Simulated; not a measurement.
Run report: Ts (charge +0.5), atomic calculation

Ts with charge +0.5 in the configuration [Rn] 5f14 6d10 7s2 7p4.5 (7p: 2.5 up, 2 down). Computed at this level: scalar-relativistic Kohn-Sham, PBE, spin-polarised, spherical densities, finite nucleus (the in-house radial solver).

## Log
```
1s      1   1.0000       -7984.92066341
2s      1   1.0000       -1663.94074457
2p      1   3.0000       -1206.32989481
3s      1   1.0000        -451.35452578
3p      1   3.0000        -330.07134043
3d      1   5.0000        -263.34583778
4s      1   1.0000        -132.38663362
4p      1   3.0000         -93.23355744
4d      1   5.0000         -67.90688366
4f      1   7.0000         -45.30206437
5s      1   1.0000         -36.34742896
5p      1   3.0000         -23.16392558
5d      1   5.0000         -13.77018791
5f      1   7.0000          -5.29966346
6s      1   1.0000          -7.72090037
6p      1   3.0000          -3.93632705
6d      1   5.0000          -1.29410495
7s      1   1.0000          -1.05010825
7p      1   2.5000          -0.36043754
1s      2   1.0000       -7984.92045220
2s      2   1.0000       -1663.94064485
2p      2   3.0000       -1206.32975249
3s      2   1.0000        -451.35439861
3p      2   3.0000        -330.07121703
3d      2   5.0000        -263.34572840
4s      2   1.0000        -132.38646913
4p      2   3.0000         -93.23338975
4d      2   5.0000         -67.90670894
4f      2   7.0000         -45.30189802
5s      2   1.0000         -36.34711237
5p      2   3.0000         -23.16364133
5d      2   5.0000         -13.76983541
5f      2   7.0000          -5.29918512
6s      2   1.0000          -7.72009695
6p      2   3.0000          -3.93562238
6d      2   5.0000          -1.29184427
7s      2   1.0000          -1.04292422
7p      2   2.0000          -0.34972803
Etot -52888.51026084707
Ekin 73095.66624847206
Encl -143689.54674827127
Eh 18448.72936541164
Exc -743.359126459495
err 1.654241793263793e-08
it 14
```

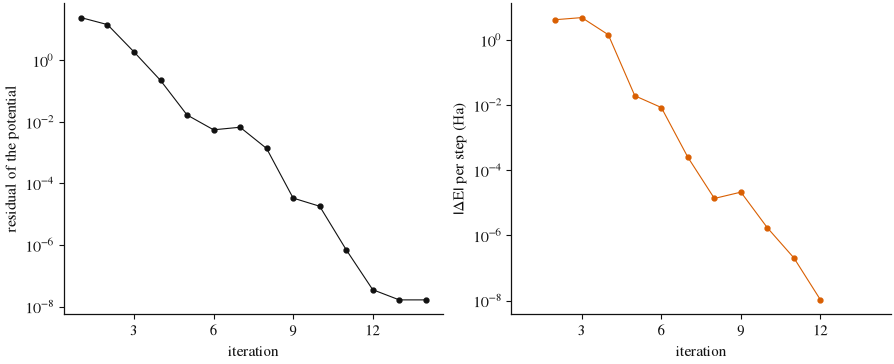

Fig. 1: Convergence: residual of the potential and change of the energy from step to step (the smallest changes aren't drawn) against the iteration. The residual falls almost steadily, with no more than small rises or pauses. It goes from 24 to 1.6×10⁻⁸ in 14 steps.

## Slater integrals of the outer shells (hartree)

| integral | value |
| --- | --- |
| F0(7p,7p) | 0.3274 |
| F2(7p,7p) | 0.1783 |
| F0(7p,7s) | 0.3784 |
| G1(7p,7s) | 0.1804 |
| F0(7p,6d) | 0.4003 |
| F2(7p,6d) | 0.1371 |
| G1(7p,6d) | 0.0542 |
| G3(7p,6d) | 0.0452 |
| F0(7s,7s) | 0.4830 |
| F0(7s,6d) | 0.5448 |
| G2(7s,6d) | 0.1794 |
| F0(6d,6d) | 0.6681 |
| F2(6d,6d) | 0.3604 |
| F4(6d,6d) | 0.2450 |

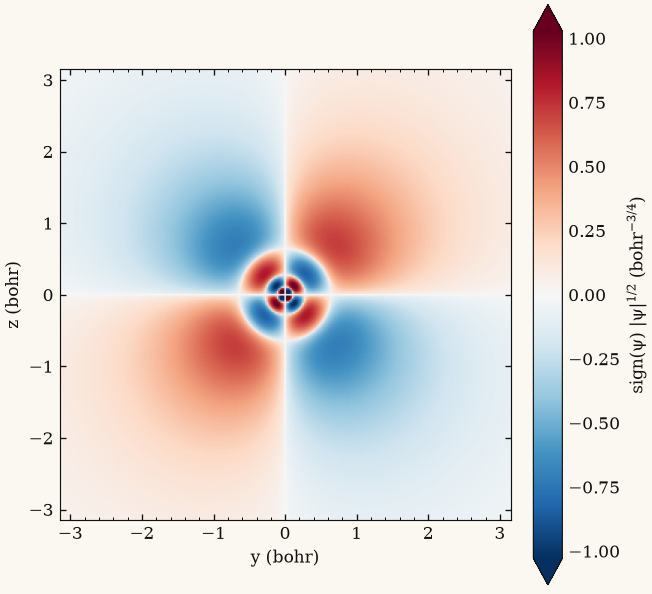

Fig. 2: One occupied orbital of up spin is shown. In the yz plane through the nucleus, the colour gives the signed square root of ψ. The radial function comes from the spherical calculation and is multiplied by a real spherical harmonic; the overall sign is chosen so that the largest lobe of P(r) is positive; at the scalar-relativistic level it is the large component. It is 6d(yz) of up spin. It has the nodal planes xy and xz and 3 radial nodes, at r = 0.112, 0.281 and 0.645 bohr. The outermost maximum of P² lies at 1.18 bohr, ⟨r⟩ = 1.35 bohr, 90 % of the charge lies within 1.97 bohr, and the eigenvalue is −35.2 eV, with 5 electrons in the shell for this spin.

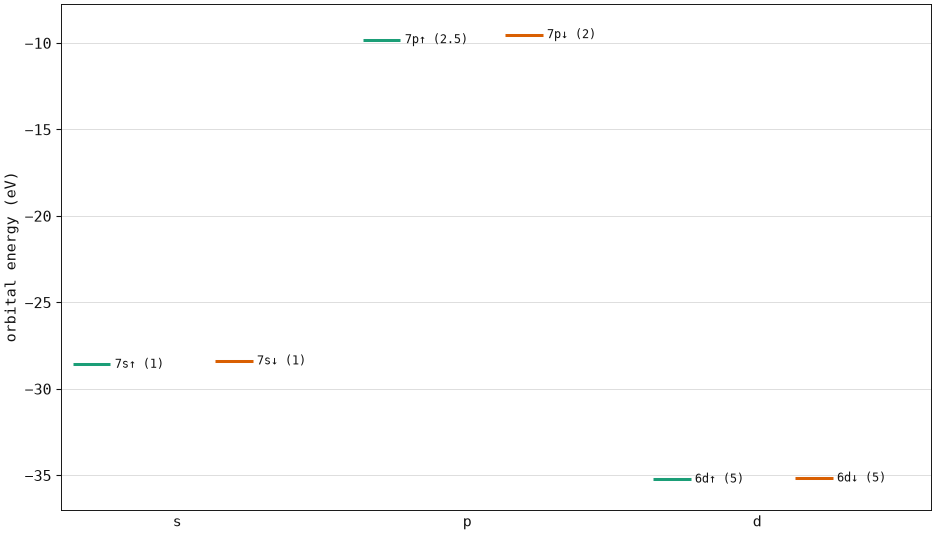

Fig. 3: The outer levels are drawn by angular momentum (occupations in brackets, up spins at the left of each column and down spins at the right). The highest occupied level is 7p down at −9.52 eV. From the top down the occupied levels run 7p down (−9.52 eV), 7p up (−9.81 eV), 7s down (−28.4 eV), 7s up (−28.6 eV), 6d down (−35.2 eV), 6d up (−35.2 eV). The largest exchange splitting (down less up) among the shells drawn in both spins is that of 7p, 0.291 eV.

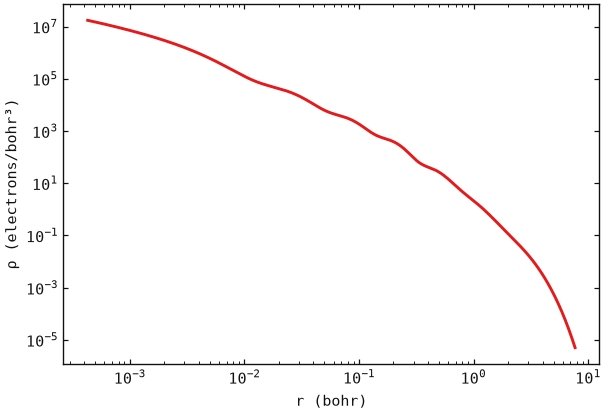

Fig. 4: The electron density ρ(r) on a logarithmic scale. The density falls from 1.7×10⁷ electrons/bohr³ at the inner end (r = 0.00043 bohr) to 0.001 at r = 4.67 bohr, a common measure of the size of an atom or ion. The highest occupied orbital, 7p down (⟨r⟩ = 2.77 bohr, −9.52 eV), is also the most diffuse and sets the fall-off far out: over the last part drawn ln ρ falls by 1.8 per bohr, against 2√(−2ε) = 1.7 for the pure exponential. The steps in the slope mark the shells; the radial density has its minima at 0.011, 0.051, 0.14 and 0.37 bohr.

## Input file
```
Z 117
configuration [Rn] 5f14 6d10 7s2 7p2.5 7p2
relativity scalar-relativistic
functional pbe,pbe
spin polarised
nucleus finite rms 6.1289 fm
c 137.035999084
```

Energies in input and log are in hartree, lengths in bohr (the nuclear radius in fm).

The run was one of a batch that the task file lists, launched with:
```bash
python <driver script> task.json out
```

## Summary

- outcome: converged
- total energy: −52888.5103 hartree
- kinetic energy: 73095.6662 hartree
- electron–nucleus energy: −143689.5467 hartree
- Hartree energy: 18448.7294 hartree
- exchange–correlation energy: −743.359126 hartree
- radius at density 0.001 e/bohr³: 4.67 bohr
- SCF iterations: 14
- hardware: 1 thread of AMD EPYC, 163 GiB of memory available, shared host

The run behind this needed 0.38 s of wall time on one thread of AMD EPYC 7R43. The machine was shared with other jobs.
